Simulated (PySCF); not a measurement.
| atom | x (Å) | y (Å) | z (Å) |
| --- | --- | --- | --- |
| N | 3.0116 | 2.2288 | 1.0462 |
| C | 2.6034 | 1.2387 | 0.6372 |
| Si | 1.9202 | -0.3595 | -0.0687 |
| C | 3.3950 | -0.9847 | -1.1361 |
| O | 3.8821 | -2.0807 | -1.0362 |
| C | 0.5608 | -0.0303 | -1.2996 |
| C | -0.7702 | 0.0848 | -1.1654 |
| N | -1.5676 | 0.0845 | -0.0511 |
| Si | -1.0098 | 0.4919 | 1.5618 |
| Si | -3.2824 | -0.2119 | -0.3317 |
| H | 1.7191 | -1.2839 | 1.0459 |
| H | 3.7984 | -0.2844 | -1.9016 |
| H | 0.9023 | 0.0097 | -2.3294 |
| H | -1.3442 | 0.1787 | -2.0840 |
| H | -0.6267 | -0.7350 | 2.2611 |
| H | -2.1626 | 1.1047 | 2.2196 |
| H | 0.0768 | 1.4509 | 1.4292 |
| H | -3.9256 | 1.0559 | -0.6831 |
| H | -3.8045 | -0.7775 | 0.9049 |
| H | -3.3812 | -1.1699 | -1.4316 |

Geometry: GFN2-xTB.

Theory: PBE0/pcSseg-1, SCF density, gas phase, non-relativistic in PySCF 2.14.0.

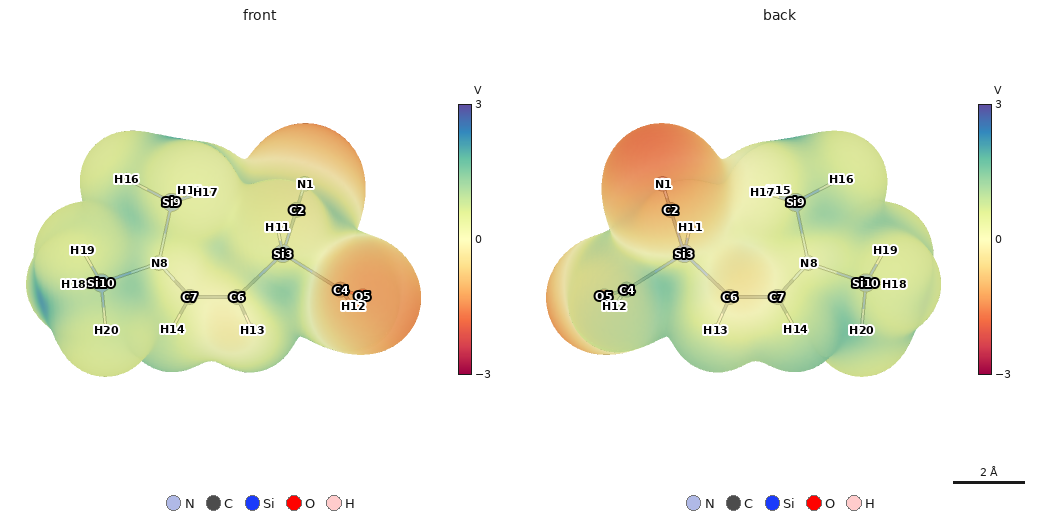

C4H10N2OSi3. The electrostatic potential painted on the density surface at 0.002 e/bohr³, seen from the front and from behind; red is negative and blue positive.

**Which sites attract a positive test charge, and which a negative one?**

A positive charge is drawn to the negative regions and a negative charge to the positive ones. The most negative region (about −1.8 V, or −42 kcal/mol for a unit charge) lies over N1, the most positive (about +2.0 V, or +46 kcal/mol for a unit charge) over Si9 and Si10. N1 is a likely acceptor of a hydrogen bond.

**How polar is the molecule by this calculation?**

Its dipole moment is 5.46 D.

Cost: the PBE0/pcSseg-1 NMR shielding run behind this (20 atoms in its input) took 3.5 min on one thread of Intel Xeon at 2.5 GHz, with a peak memory of 1.1 GiB. The host was shared with other jobs.
